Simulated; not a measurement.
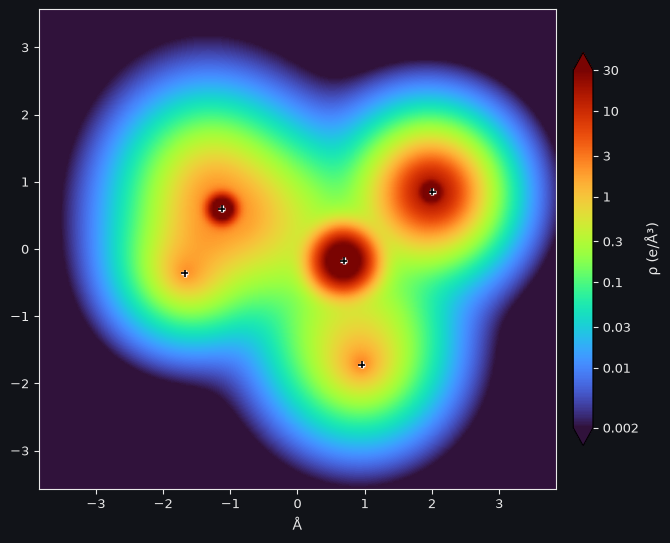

The total electron density on a plane through atoms (crosses mark nuclei in the plane).

Level of theory: isolated molecule in a Gaussian basis; Kohn-Sham density functional theory, functional PBE0.

Candidates:
A. AlH6PSi (charge +1, doublet)
B. CHF2Ge (SMILES F/[CH]=[Ge-]\[F]) (charge −1)
C. CH3AlFSi (SMILES [F][AlH][CH2][Si]) (doublet)

**Which candidate gave the map?**

Candidate C: CH3AlFSi on the plane of atoms C1, Al2 and H5, which holds C, Al, F and H. Al–F (1.67 Å): the density is about 0.86 e/Å³ at the midpoint. C–Al (1.97 Å): ρ at the midpoint is about 0.64 e/Å³.

Time and hardware: 3 timed runs behind this needed 4.5 to 26 s of wall time each, on 1 to 2 threads of Intel Xeon Platinum 8259CL (Skylake/Cascade Lake). Shared hosts; development build.
